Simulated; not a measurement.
Single-point calculation of WSi$_{2}$

The run: single-point calculation of WSi$_{2}$ (6 atoms in the cell). Method and program: DFT r2SCAN, scalar-relativistic, plane waves, PAW, no spin polarisation.

The structure was built on a prototype by a generator; it need not be a known phase. It belongs to a series of runs on one base structure; here: CaCl2 type (Pnnm, No. 58). Figures and captions count atoms from 1; the log counts them from 0 in places.

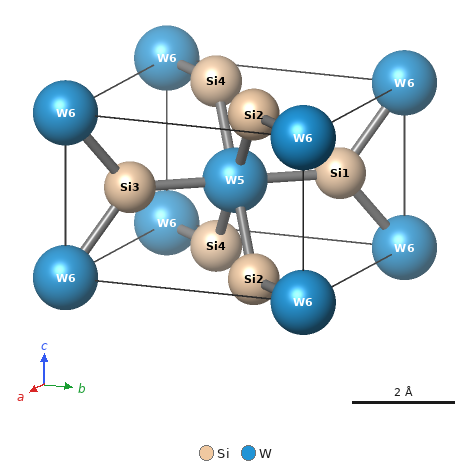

Figure 1. The structure as given in the input (ball-and-stick view of the cell of the calculation, seen slightly off an axis; atoms are numbered from 1 in the order of the input).

Input file
```yaml
crystal:
  lattice:
    - [4.9497363965, 0.0, 0.0]
    - [0.0, 5.100449524, 0.0]
    - [0.0, 0.0, 3.3315533438]
  atoms:
    - { symbol: Si, position: [0.225, 0.825, 0.5] }
    - { symbol: Si, position: [0.725, 0.675, 0.0] }
    - { symbol: Si, position: [0.775, 0.175, 0.5] }
    - { symbol: Si, position: [0.275, 0.325, 0.0] }
    - { symbol: W, position: [0.5, 0.5, 0.5] }
    - { symbol: W, position: [0.0, 0.0, 0.0] }
basis:
  ecutwfc: 500
kpoints:
  mp_grid: { grid: [4, 4, 6] }
hamiltonian:
  xc: r2scan
scf:
  occupations: { method: gaussian, width: 0.1 }
  lower_state_search: "off"
output:
  forces: true
  stress: true
  eigenvalues: true
```

Run on 1 thread of Arm Neoverse V2, 24 GiB of memory available, shared host.

Command:
```bash
dft run input.yaml --threads 1 --pin off --max-ram 3072MiB --backend cpu --events-out ev --progress --plain --runs-dir out
```

The program's output
```
Engine: dft, aarch64-unknown-linux-gnu
Pseudopotentials: kind: paw
Pseudopotential: Si, paw, valence charge 4, recommended cutoff 500 eV (meta_gga), Si.paw
Pseudopotential: W, paw, valence charge 14, recommended cutoff 500 eV (meta_gga), W.paw
Functional definition: r2SCAN
  parameter k0 = 0.174
  parameter k1 = 0.065
  parameter a1 = 4.9479
  exchange = r2scan_x(k0 = k0, k1 = k1, a1 = a1)
  correlation = r2scan_c
Crystal: 6 atoms, lattice volume = 84.108 Å³
Basis set: ecut = 500 eV, 2137 PW (Γ), exchange–correlation on 160×160×100 points (64 copies of the dense FFT grid, shifted against one another)
Bands: 28, of which v1, the nominal top of the filled ones, is band 22 counted from 1 (21 counted from 0)
Symmetry: 8 space group operations
Space group: Pnnm (ITA 58), of the structure as read, at distance tolerance 4.4e-5 Å
k-points: 36 of 96
Non-local potential: Si, projectors of the file, l = 0: 2, l = 1: 2, l = 2: 2
Non-local potential: W, projectors of the file, l = 0: 3, l = 1: 2, l = 2: 2, l = 3: 1
PAW form: soft (Blöchl's): semilocal exchange-correlation on the pseudo side does not see the compensation charge
PAW frozen core: Si, regenerated for the run's functional (the file was generated under x = pbe(κ = 0.804, μ = 0.2195149727645171), c = pbe(β = 0.06672455060314922))
PAW frozen core: W, regenerated for the run's functional (the file was generated under x = pbe(κ = 0.804, μ = 0.2195149727645171), c = pbe(β = 0.06672455060314922))
PAW one-centre angular grid: Si, 302 points (default); XC on 160 Gauss nodes
PAW one-centre angular grid: W, 590 points (default); XC on 160 Gauss nodes
Initial density: superposition of atomic densities (neutral atoms: chi_scale 0, normalization atom), corrected by the library's trained network
Initial wavefunctions: pseudopotential atomic-orbital guess
Functional: x = r2scan, c = r2scan; τ floored in thin density (d = 2e-4 eV/Å³)
SCF iter   1: F=-23337.597954 eV  HF=-23337.928258 eV  |F-HF|=3.30e-1  |Δ(HF+E_count)|=         —  Δρ=2.17e-2  dr2=6.27e-1  dr2_τ=4.52e-1  ethr=1.77e-3  ⟨swp⟩=6.3  Hψ=5062  notcnv=0
preconditioner: auto → Kerker (q_TF=auto, 2.449 Å⁻¹)  [metal: Δε(μ)=0.020 eV  Ē_g=7.315 eV  σ=0.100 eV  W_gap=0.11  n_scr=18 (ndim 8)  ℏωp=21.4 eV  f_vac=0.000  D(μ)=3.53/eV (n_scr^D=30)]
SCF iter   2: F=-23337.938211 eV  HF=-23337.963213 eV  |F-HF|=2.50e-2  |Δ(HF+E_count)|=   3.50e-2  Δρ=7.44e-3  dr2=5.55e-2  dr2_τ=1.41e-2  ethr=1.43e-3  ⟨swp⟩=2.5  Hψ=1964  notcnv=0  defer=53
SCF iter   3: F=-23337.959788 eV  HF=-23337.960905 eV  |F-HF|=1.12e-3  |Δ(HF+E_count)|=   2.31e-3  Δρ=2.73e-3  dr2=5.70e-3  dr2_τ=1.58e-4  ethr=1.26e-4  ⟨swp⟩=2.3  Hψ=1529  notcnv=0  defer=53
SCF iter   4: F=-23337.960912 eV  HF=-23337.960943 eV  |F-HF|=3.19e-5  |Δ(HF+E_count)|=   3.84e-5  Δρ=5.71e-4  dr2=2.66e-4  dr2_τ=1.13e-5  ethr=1.30e-5  ⟨swp⟩=2.0  Hψ=1592  notcnv=0  defer=53
SCF iter   5: F=-23337.960978 eV  HF=-23337.960987 eV  |F-HF|=8.81e-6  |Δ(HF+E_count)|=   4.34e-5  Δρ=1.28e-4  dr2=2.80e-5  dr2_τ=1.25e-6  ethr=6.04e-7  ⟨swp⟩=2.0  Hψ=1588  notcnv=0  defer=53
SCF iter   6: F=-23337.960989 eV  HF=-23337.960989 eV  |F-HF|=4.41e-7  |Δ(HF+E_count)|=   2.26e-6  Δρ=4.07e-5  dr2=1.91e-6  dr2_τ=3.52e-8  ethr=6.37e-8  ⟨swp⟩=2.2  Hψ=1406  notcnv=0  defer=53
SCF iter   7: F=-23337.960989 eV  HF=-23337.960989 eV  |F-HF|=1.46e-8  |Δ(HF+E_count)|=   2.13e-7  Δρ=6.73e-6  dr2=3.60e-8  dr2_τ=1.78e-9  ethr=2.27e-10  ⟨swp⟩=8.6  Hψ=5041  notcnv=0
SCF 1 converged in 7 iterations: F = -23337.960989 eV  dr2 = 3.60e-8
  greatest PAW one-centre occupation: 0.999 electrons in one spin orbital (limit 2), on the W atom at site 5 (counted from 0), in its partial waves of l = 0
```

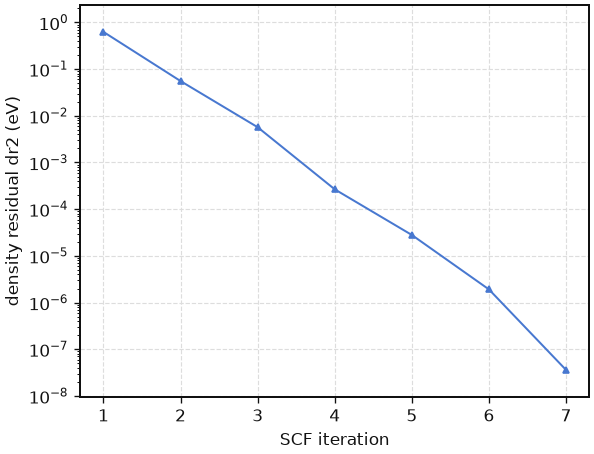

Figure 2. Convergence of the self-consistent field: density residual dr2 against the SCF iteration. The residual falls at every step.

```
SCF converged after 7 iterations
Free energy (F): -23337.960989 eV
Harris-Foulkes:  -23337.960989 eV  (|F-HF|=1.46e-8)
Internal energy: -23337.945939 eV  (E = F + TS)
E sigma→0 (E₀):  -23337.953464 eV
Entropy (-TS):   -0.015051 eV (-2.508 meV/atom)
Fermi energy:    14.612137 eV
--- Per-component energies (eV) ---
  E_band       = -231.077964
  E_kinetic    = 1124.250910
  E_local      = -2329.495321  (includes V_loc(G=0)·N_el)
  E_nonlocal   = 125.508288
  E_hartree    = 921.917715
  E_xc         = -723.946840
  E_vxc        = -749.590109  (∫ρ·V_xc dr)
  E_paw        = -19271.042776  (= ΣΔE_a)
  E_vpaw       = -283.780561  (= ΣTr[D̂ρ^β])
  E_aug_tail   = -0.000062  (compensation charges beyond the density's cutoff)
  E_vtau       = 38.197765  (kinetic-family band-sum trace: ∫τ·v_τ [+ j·A + Jᵃ·Aᵃ] dr)
  E_ewald      = -3183.656224
  E_core_change = -1.481630  (= ΣΔE_core)
  E_smearing   = -0.015051  (= −TS)
  E_closure    = -0.000000  (closes the sum)
  Σ components = -23337.960989   (vs F -23337.960989, Δ=0.00e0)
--- Forces (eV/Å), atoms counted from 1 ---
  atom   1  Si     1.48925549    -0.05559390     0.00000000
  atom   2  Si     1.48925549     0.05559390     0.00000000
  atom   3  Si    -1.48925549     0.05559390     0.00000000
  atom   4  Si    -1.48925549    -0.05559390     0.00000000
  atom   5  W      0.00000000     0.00000000     0.00000000
  atom   6  W      0.00000000    -0.00000000     0.00000000
  max |Σ_I F_I| component: 6.66e-16 eV/Å
--- Stress (GPa, compression-positive) ---
       82.012934       0.000000       0.000000
        0.000000      77.440718       0.000000
        0.000000       0.000000      79.260036
  P = ⅓ Tr σ = 79.5712 GPa (795.712 kbar)
--- Band table (eV; the first three rows and the last of 36) ---
  k-point 0: bands = ["-59.1164", "-59.1122", "-23.3825", "-23.3711", "-23.3158", "-23.2888", "-23.2092", "-23.1839", "1.7318", "5.8602", "7.9782", "8.3168", "8.4383", "8.5931", "9.3953", "11.4201", "11.5801", "13.6464", "14.0083", "14.0922", "14.3299", "14.5278", "14.7050", "14.7442", "15.4176", "19.9882", "20.3093", "20.7950"]
  k-point 1: bands = ["-59.1145", "-59.1109", "-23.4387", "-23.4293", "-23.3071", "-23.2831", "-23.2030", "-23.1804", "2.2404", "6.4529", "8.0875", "8.1229", "8.3506", "8.8826", "9.9088", "10.7400", "11.1013", "12.0239", "13.7365", "14.0185", "14.3168", "14.4180", "15.4158", "15.4926", "16.1530", "18.4426", "20.2379", "20.6434"]
  k-point 2: bands = ["-59.1106", "-59.1085", "-23.5491", "-23.5440", "-23.2882", "-23.2735", "-23.1888", "-23.1749", "3.6338", "7.1304", "7.5757", "7.6067", "9.4329", "9.9413", "9.9709", "10.2511", "10.3969", "10.9701", "12.9301", "13.2279", "14.5058", "14.6999", "16.1301", "16.1904", "16.7362", "17.6100", "18.4436", "19.5798"]
  k-point 35: bands = ["-59.1079", "-59.1079", "-23.6016", "-23.6016", "-23.2749", "-23.2749", "-23.1779", "-23.1779", "6.5390", "6.5390", "7.1609", "7.1609", "8.5895", "8.5895", "9.2631", "9.2631", "12.6017", "12.6017", "13.5099", "13.5099", "14.2732", "14.2732", "16.1806", "16.1806", "16.7880", "16.7880", "18.7642", "18.7642"]
```

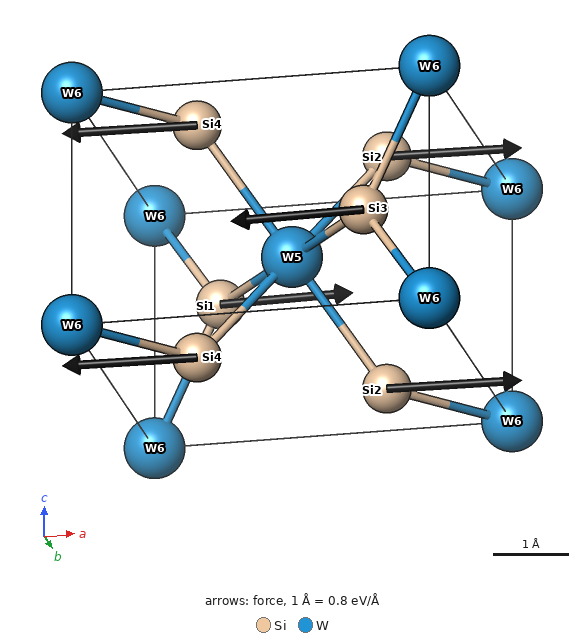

Figure 3. Forces on the atoms as black arrows (ball-and-stick view of the cell of the calculation, seen at an oblique angle; atoms are numbered from 1 in the order of the input). The largest act on all 4 Si atoms (1.49 eV/Å). The geometry is not a stationary point of this energy.

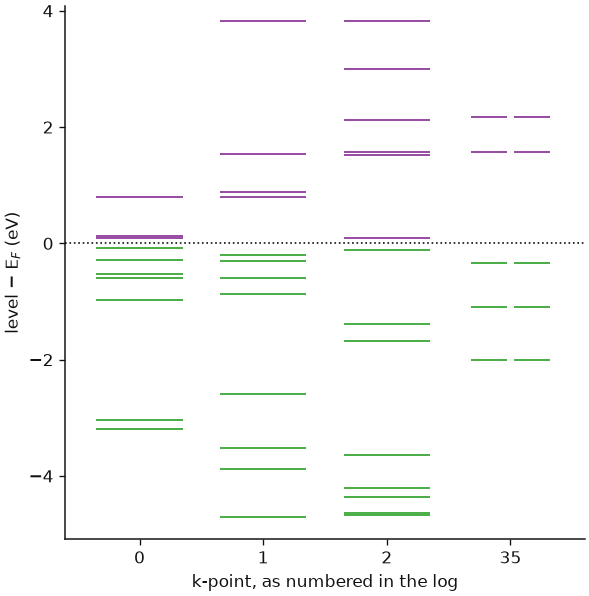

Figure 4. Kohn–Sham levels near the Fermi level (dotted) at the few k-points that the log prints; levels within 0.02 eV of each other stand side by side. The system is metallic on the full mesh.

Key numbers

| quantity | value |
| --- | --- |
| outcome | converged |
| space group (tolerance 0.01 Å) | Pnnm (58) |
| electrons treated | 44 |
| free energy | −23337.9610 eV |
| Fermi energy | 14.612 eV |
| gap on the k-point mesh | none (metallic) |
| pressure | 79.57 GPa |
| largest force (length of the vector) | 1.490 eV/Å |
| wall time | 14 s |
| peak memory | 0.55 GiB |

Notes

Spin–orbit coupling is left out, which matters for W. The cell is under a pressure of 80 GPa at this level, so it is not at its equilibrium volume.
